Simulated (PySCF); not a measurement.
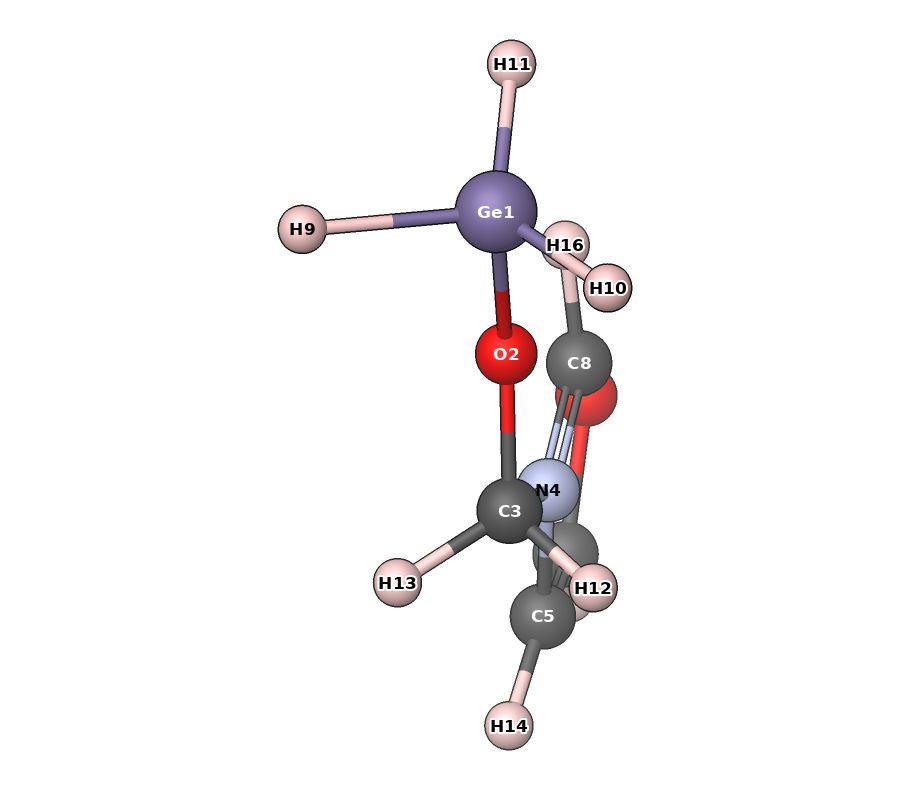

N4 lies behind C3. The molecule seen a little off the C3–N4 bond, C3 in front. Distant atoms are faded towards the background colour. State: charge +1, singlet. Geometry: a frame of a GFN2-xTB molecular-dynamics simulation, not a minimum.

Question: What is the torsion angle O2–C3–N4–C5? The sign is positive where the front bond must turn clockwise to cover the back bond.

Answer: −170°, antiperiplanar (anti).

The PBE0/pcSseg-1 NMR shielding run behind this (16 atoms in its input) took 88 s of wall time on one thread (processor not recorded).
